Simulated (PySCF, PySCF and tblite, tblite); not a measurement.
# C6H8: conformers and averaged spectra, part 4 of 4

PySCF and tblite. Atoms count from 0.

## 23. Boltzmann average: properties at PBE0/pcSseg-1

What the job is given:

```
{"job": {"study": "conf", "smiles": "C#CCCC=C", "search": {"seed": 6781, "n_embed": 90, "ff_keep": 18, "window": 4.0, "nmax": 7, "temps": [180, 230, 298.15, 330, 400], "t_ref": 298.15, "order": 0.002, "geom": true}, "level": {"nmr": {"xc": "PBE0", "basis": "pcSseg-1"}, "sp": {"xc": "PBE0", "basis": "def2-TZVP"}, "j": {"xc": "B3LYP", "basis": {"default": "pcSseg-1", "H": "pcJ-1"}, "nuclei": ["H", "F", "P", "Si", "B"], "top": 4}}, "kind": "conf"}, "charge": 0, "multiplicity": 1}
C      3.311794     0.380559    -0.421407
C      2.227080     0.032334    -0.010762
C      0.909428    -0.369851     0.462163
C     -0.225920     0.031895    -0.492000
C     -1.563710    -0.420082     0.000471
C     -2.586079     0.383498     0.295287
H      4.276994     0.684366    -0.780746
H      0.726667     0.075361     1.454929
H      0.898738    -1.463058     0.613761
H     -0.022045    -0.413991    -1.480907
H     -0.219100     1.124125    -0.630787
H     -1.686892    -1.503503     0.130882
H     -2.507732     1.469888     0.183223
H     -3.539900    -0.012015     0.653726
```

What it wrote:

```text
conformer  sym    E(xTB)   E(DFT)   G(298.15 K)  weight  dipole/D
    1     C1      0.000    0.024    0.000   0.3272    0.586
    2     C1      0.057    0.000    0.019   0.3168    0.662
    3     C1      0.277    0.466    0.454   0.1520    0.807
    4     C1      0.933    0.717    0.880   0.0740    0.911
    5     Cs      0.603    0.077    0.547   0.1300    0.614

mean shielding (ppm) by class
class atoms           180 K      230 K   298.15 K      330 K      400 K
  0 C  0            109.361    109.328    109.295    109.282     109.26
  1 C  1             97.826     97.833     97.839      97.84     97.843
  2 C  2             163.85    163.987    164.136    164.195    164.304
  3 C  3            147.194    147.303    147.424    147.471     147.56
  4 C  4             37.797     37.889     37.987     38.025     38.095
  5 C  5             61.155     61.133      61.12     61.119      61.12
  6 H  6             29.429      29.43     29.431     29.431     29.431
  7 H  7,8           29.103     29.096     29.089     29.086     29.081
  8 H  9,10          29.114     29.116     29.118     29.119      29.12
  9 H  11            25.108     25.119     25.129     25.132     25.138
 10 H  12            25.894     25.888     25.881     25.878     25.873
 11 H  13            25.943     25.937      25.93     25.927     25.922
```

The search (ETKDG and KDG, MMFF94s, GFN2-xTB) embedded 90 structures, kept 5 distinct ones after the force field and 5 after xTB; 5 were carried on (window 4.0 kcal/mol at the search's own energies). Energies: PBE0/def2-TZVP with D3(BJ).

Conformer by conformer (298 K):

| no. | group | mirror pair | ΔE xTB | ΔE DFT | ΔG | weight (%) | μ (D) | C1–C2–C3–C4 (°) | C2–C3–C4–C5 (°) | A, B, C (GHz) |
| --- | --- | --- | --- | --- | --- | --- | --- | --- | --- | --- |
| 1 | C1 | yes | 0.00 | 0.02 | 0.00 | 32.7 | 0.59 | 179 | 119 | 17.59, 1.41, 1.38 |
| 2 | C1 | yes | 0.06 | 0.00 | 0.02 | 31.7 | 0.66 | 63 | 121 | 8.20, 1.90, 1.65 |
| 3 | C1 | yes | 0.28 | 0.47 | 0.45 | 15.2 | 0.81 | -65 | 118 | 5.76, 2.38, 1.82 |
| 4 | C1 | yes | 0.93 | 0.72 | 0.88 | 7.4 | 0.91 | 68 | -1 | 5.86, 2.52, 1.98 |
| 5 | Cs | no | 0.60 | 0.08 | 0.55 | 13.0 | 0.61 | 180 | 0 | 14.99, 1.57, 1.45 |

Energies in kcal/mol. ΔG holds xTB vibrations and rotation, symmetry numbers and mirror pairs.

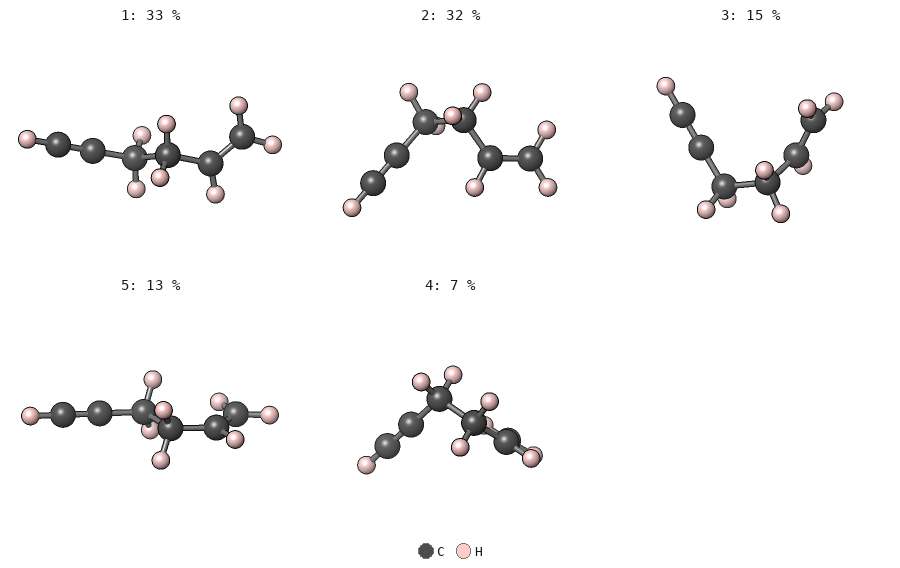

Conformers, most populated first.

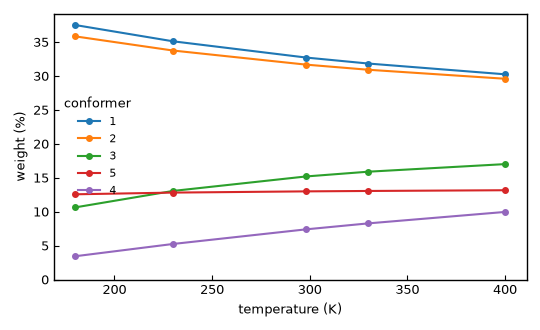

Weights against temperature.

Other ways of weighting, at the same temperature:

| scheme | 1 | 2 | 3 | 5 | 4 | mean μ (D) |
| --- | --- | --- | --- | --- | --- | --- |
| DFT free energy | 33 | 32 | 15 | 13 | 7 | 0.67 |
| DFT energy, symmetry counted | 30 | 32 | 14 | 14 | 9 | 0.68 |
| DFT energy alone | 27 | 28 | 13 | 24 | 8 | 0.67 |
| xTB energy, symmetry counted | 34 | 31 | 21 | 6 | 7 | 0.68 |
| xTB free energy | 36 | 31 | 22 | 6 | 5 | 0.68 |
| lowest conformer only | 100 | 0 | 0 | 0 | 0 | 0.59 |
| equal weights | 20 | 20 | 20 | 20 | 20 | 0.72 |
| conformers found from three starts alone | 51 | 49 | 0 | 0 | 0 | 0.62 |

Shifts against references run at the same level ($^{1}$H TMS 31.27, $^{13}$C TMS 184.4 ppm of shielding), by class of atoms, at 298 K:

| atoms | environment | no. 1 | no. 2 | no. 3 | average |
| --- | --- | --- | --- | --- | --- |
| C4 | alkene CH | 146.7 | 147.0 | 145.5 | 146.4 |
| C5 | terminal =CH2 carbon | 124.2 | 123.0 | 126.1 | 123.3 |
| C1 | alkyne carbon | 86.5 | 86.7 | 86.2 | 86.6 |
| C0 | terminal alkyne carbon | 74.3 | 75.6 | 75.7 | 75.1 |
| C3 | allylic sp3 CH2 | 38.7 | 36.9 | 37.0 | 37.0 |
| C2 | propargylic sp3 CH2 | 21.5 | 21.5 | 20.6 | 20.3 |
| H11 | hydrogen on an alkene CH | 5.88 | 6.53 | 5.82 | 6.14 |
| H12 | hydrogen on a terminal =CH2 carbon | 5.43 | 5.38 | 5.48 | 5.39 |
| H13 | hydrogen on a terminal =CH2 carbon | 5.29 | 5.32 | 5.42 | 5.34 |
| H7, H8 | hydrogen on a propargylic sp3 CH2 | 2.07 | 2.21 | 2.22 | 2.18 |
| H9, H10 | hydrogen on an allylic sp3 CH2 | 2.21 | 2.08 | 2.07 | 2.15 |
| H6 | hydrogen on a terminal alkyne carbon | 1.81 | 1.88 | 1.79 | 1.84 |

Couplings (Hz, B3LYP/pcSseg-1+pcJ-1; one pair named for each class), from conformers that hold 87 % of the weight:

| pair | bonds | no. 1 | no. 2 | no. 3 | average |
| --- | --- | --- | --- | --- | --- |
| H7–H8 | 2 | -19.2 | -19.1 | -19.5 | -19.3 |
| H9–H10 | 2 | -14.9 | -14.8 | -14.6 | -15.4 |
| H12–H13 | 2 | 2.0 | 2.2 | 2.0 | 2.0 |
| H11–H12 | 3 | 17.5 | 17.8 | 17.4 | 17.7 |
| H11–H13 | 3 | 11.2 | 11.3 | 11.2 | 11.3 |
| H7–H10 | 3 | 4.6 | 9.9 | 10.2 | 8.0 |
| H9–H11 | 3 | 8.4 | 8.3 | 8.3 | 8.0 |
| H7–H9 | 3 | 15.1 | 3.9 | 3.4 | 7.9 |
| H6–H7 | 4 | -4.3 | -4.3 | -4.3 | -4.3 |
| H9–H12 | 4 | -1.7 | -1.8 | -1.7 | -1.9 |
| H9–H13 | 4 | -1.6 | -1.7 | -1.6 | -1.8 |

Effective distances for nuclear Overhauser effects, ⟨r⁻⁶⟩^(−1/6) over all pairs of two classes (Å): H12···H13 1.87; H11···H13 2.43; H7···H9 2.62; H9···H11 2.68; H9···H12 2.78; H7···H11 3.09; H11···H12 3.09; H7···H12 3.14.

## 24. Outcome

What follows sums up all 4 parts.

| quantity | value |
| --- | --- |
| conformers | 5; the first in weight is no. 1 (C1), 33 % at 298 K |
| root-mean-square dipole | 0.68 D |
| averaged $^{13}$C shifts (PBE0/pcSseg-1) | 146.4, 123.3, 86.6, 75.1, 37.0, 20.3 ppm |
| averaged $^{1}$H shifts (PBE0/pcSseg-1) | 6.14, 5.39, 5.34, 2.18, 2.15, 1.84 ppm |

Conformer 1 leads with 33 % at 298 K, and its share goes from 38 % at 180 K to 30 % at 400 K. Among conformers over 5 %, C5 differs by 7.2 ppm, while the average moves by 0.0 ppm from 180 to 400 K. Among vicinal couplings, H7–H9 differs most between the conformers listed (15.1 for no. 1, 3.9 for no. 2, 3.4 for no. 3; average 7.9 Hz).
